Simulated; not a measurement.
## KTaSe3 (model cell, started as cubic perovskite with Ta in the octahedra), mode at q = (-0.5, -0.5, -0.5) of 50.9i cm⁻¹, pattern of space group no. 74: energy from the parent against largest atomic shift, fitted and tested on a withheld row

System: KTaSe3 (model cell, started as cubic perovskite with Ta in the octahedra), mode at q = (-0.5, -0.5, -0.5) of 50.9i cm⁻¹, pattern of space group no. 74, 2 K, 2 Ta and 6 Se in the cell. Cell as run: a = 7.068, b = 7.068, c = 7.068 Å, angles 90.0, 60.0, 60.0°, 10 atoms. From the study “KTaSe3 (model cell, started as cubic perovskite with Ta in the octahedra): following an unstable mode”.

Method: DFT LDA, scalar-relativistic, plane waves, PAW. Settings shared by all rows: cutoff 420 eV, 6×6×6 k-mesh, Methfessel-Paxton occupations, smearing width 0.15 eV. Each path keeps the symmetry of its pattern, so a lower phase may lie along a pattern not tried. Spin-orbit coupling is left out, which can matter for the heavy elements here. The starting cell was built on a prototype and not taken from a measurement, so the phase need not exist.

The table, with one value held back:

```
largest atomic shift (Å)  energy from the parent (meV/atom)
                       0                               0.00
                    0.04                              -0.14
                    0.08                                  ?
                    0.14                              -1.77
                    0.22                              -4.32
                    0.32                              -8.91
                    0.45                             -14.89
                     0.6                             -10.07
```

**Question.** Fit the rows given and predict the energy from the parent at largest atomic shift = 0.08 Å.

**Law.** Measured from the parent, where it is zero, the energy is expanded in even powers of the amplitude, as for a mode whose two signs are alike. In symbols, E = c2 u² + c4 u⁴ + c6 u⁶, with energy from the parent in meV/atom.

**Fit.** Least squares on 6 rows gives c2 = -88.5081, c4 = -47.0222 and c6 = 597.709.

```
largest atomic shift (Å)  computed      fit  computed − fit
                    0.04     -0.14   -0.142           0.002
                    0.14     -1.77   -1.748          -0.022
                    0.22     -4.32   -4.326           0.006
                    0.32     -8.91   -8.915           0.005
                    0.45    -14.89  -14.888          -0.002
                     0.6    -10.07  -10.070           0.000
```

The quadratic term is negative, so the parent is unstable along this mode; the fit's minimum lies at u = 0.5 Å, 15.7 meV/atom down.

**Prediction.** At largest atomic shift = 0.08 Å the law predicts -0.568 meV/atom. The computed value is -0.57 meV/atom, within one unit of its last digit of the prediction. The row lies between fitted rows, so this is an interpolation. The miss is of the size of the rounding of the printed values.

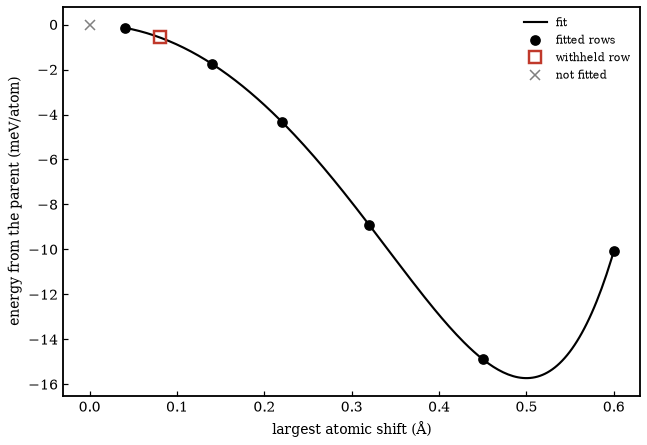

The rows, the fitted law and the withheld row.

Measured cost of this study's runs, whether or not they are used above (LDA, KTaSe3, cutoff 420 eV), all on 8 threads of Intel Xeon Platinum 8375C at 2.90GHz (Ice Lake), shared host:

| run | atoms | k-mesh | q-mesh | runs | wall time |
| --- | --- | --- | --- | --- | --- |
| SCF | 5 | 4×4×4 | – | 1 | 2.1 s |
| cell relaxation | 5 | 6×6×6 | – | 2 | 11 to 19 s each |
| SCF | 5 | 6×6×6 | – | 1 | 3.6 s |
| DFPT phonons | 5 | 6×6×6 | 2×2×2 | 1 | 4.4 min |
| SCF | 10 | 6×6×6 | – | 26 | 5.2 to 37 s each |
| cell relaxation | 10 | 6×6×6 | – | 2 | 65 s to 1.7 min each |
| DFPT phonons | 10 | 6×6×6 | – | 2 | 4.8 to 12 min each |

[Logs are printed without paths, hosts, clocks, repeated set-up lines and the standing remarks that a program may print on its own settings, such as how far it seeks lower states.]

[Hosts, paths, dates, database ids (printed as entryN), source tags and the programs' standing remarks are cut or masked in the printed files.]
